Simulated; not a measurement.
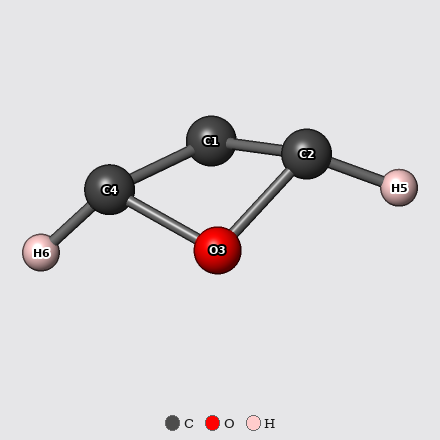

The system is C₃H₂O (SMILES C1=COC=1) with the probe H; the picture shows it without the atoms that are moved over the map. The probe is moved over the plane through the molecule's long axis and the normal of its main plane. Coordinates scanned: (1) x of the probe's H atom; (2) z of the probe's H atom. Nothing is relaxed (molecule and probe rigid). The scan uses a 13 × 9 grid. At 11 points there is no value (left out of the scan, as a rule where atoms come close). Points are written as (first, second). All energies are given in kcal/mol relative to molecule and probe far apart, each relaxed in its own basis (no counterpoise correction). Energies and slopes of some neighbouring points disagree (a jump in structure or state, or too coarse a mesh). Level of theory: UKS PBE-D4/def2-SVP.

Range: x of the probe's H atom from −4.62 to 4.62 Å; z of the probe's H atom from −3.08 to 3.08 Å.

Q: Predict the map.

A: The lowest grid point is at (−1.54 Å, 1.54 Å) [nearest 1 C at 1.44 Å], −54 kcal/mol from molecule and probe far apart, each relaxed in its own basis (no counterpoise correction). The highest grid point, (2.31 Å, 0.00 Å) [nearest 1 H at 0.54 Å], lies 162 kcal/mol above the lowest.

| z of the probe's H atom ↓, x of the probe's H atom → | −4.62 | −3.85 | −3.08 | −2.31 | −1.54 | −0.77 | 0.00 | 0.77 | 1.54 | 2.31 | 3.08 | 3.85 | 4.62 |
| --- | --- | --- | --- | --- | --- | --- | --- | --- | --- | --- | --- | --- | --- |
| 3.08 | 0 | 0 | 0 | −1 | −1 | −1 | −1 | −1 | −1 | −1 | 0 | 0 | 0 |
| 2.31 | 0 | 0 | −1 | −3 | −7 | −5 | −1 | −5 | −7 | −3 | −1 | 0 | 0 |
| 1.54 | 0 | 0 | 0 | −16 | −54 | −39 | 1 | −39 | −54 | −16 | 0 | 0 | 0 |
| 0.77 | 0 | 0 | 5 | −16 | – | – | 33 | – | – | −16 | 5 | 0 | 0 |
| 0.00 | 0 | 1 | 14 | 107 | – | – | – | – | – | 108 | 14 | 1 | 0 |
| −0.77 | 0 | 1 | 8 | – | 65 | 35 | 56 | 34 | 65 | – | 8 | 1 | 0 |
| −1.54 | 0 | 0 | 1 | 4 | 8 | 14 | 13 | 14 | 8 | 4 | 1 | 0 | 0 |
| −2.31 | 0 | 0 | 0 | 0 | 1 | 1 | 1 | 1 | 1 | 0 | 0 | 0 | 0 |
| −3.08 | 0 | 0 | 0 | 0 | 0 | 0 | −1 | 0 | 0 | 0 | 0 | 0 | 0 |

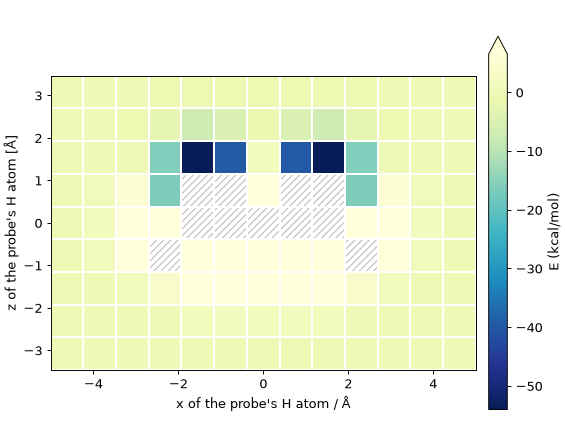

The picture shows one coloured cell a grid point, one colour for all values above the top of the scale, hatched blanks where no value was computed.

Each point was launched as `dft run input.yaml --threads 1 --pin off --max-ram 2560MiB --backend cpu --events-out ev --progress --plain --runs-dir out`. Time for the 106 points that were run: 13 min on 1 thread of Arm Neoverse V1, on a shared host.
